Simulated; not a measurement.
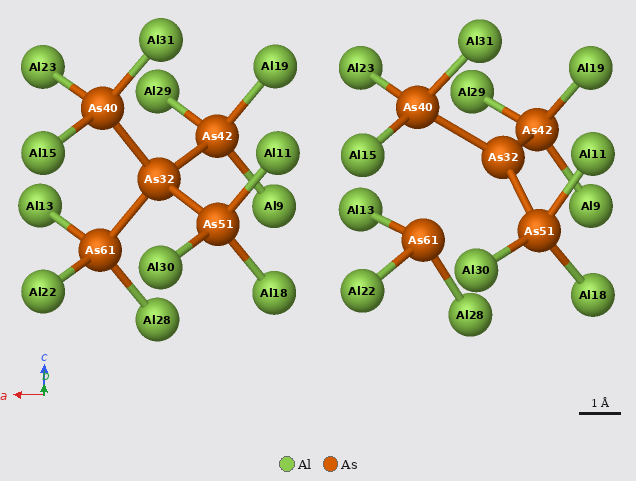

Two geometries of a defect cell of composition Al31As33 (cell charge −2), drawn at one scale. One is the start of a relaxation, the other its converged end. The picture is a ball-and-stick view of the atoms within 4.2 Å of the atom that moves most (axes of the cell of the calculation (origin shifted)), seen from a free direction.

The calculation used DFT, PBEsol, PAW, plane waves. (plane-wave cutoff 420 eV; k-point mesh 1 × 1 × 1; mesh shifted by (0.25, 0.25, 0.25); no spin polarisation; atoms relaxed in a fixed cell; force threshold 0.03 eV/Å; at most 80 steps)

> Which geometry has the lower energy?

The right one is the relaxed one. After 10 geometry steps the energy has fallen by 1.165 eV per cell of the calculation. Largest force component: 1.7 eV/Å at the start, 0.013 eV/Å at the end. As32 moves most: 0.88 Å along [−3 2 2]. By element the largest moves are As 0.88 Å, Al 0.19 Å. The cell stays as it was. Some distances before and after: As32–As61 2.479 → 3.059 Å, As32–As51 2.437 → 2.571 Å, Al30–As51 2.496 → 2.375 Å, Al11–As51 2.519 → 2.402 Å. Among the angles between lasting bonds that change: Al19–As42–As32 109.1° → 80.5°, Al11–As51–As32 108.7° → 80.9°, Al31–As40–As32 109.9° → 86.1°.

Limits of the set-up: the cell is charged, on a uniform background, and energies carry no finite-size correction.

Timing: the PBEsol relaxation behind this (64 atoms in its input) took 14 s on one NVIDIA GB300 GPU, with 8 threads of Arm Neoverse V2. The command was `dft run in.yaml --threads 8 --pin off --max-ram 118750MiB --runs-dir r --events-out ev --progress --plain --backend cuda --devices 0,`. The host was shared, and the program was a development build.
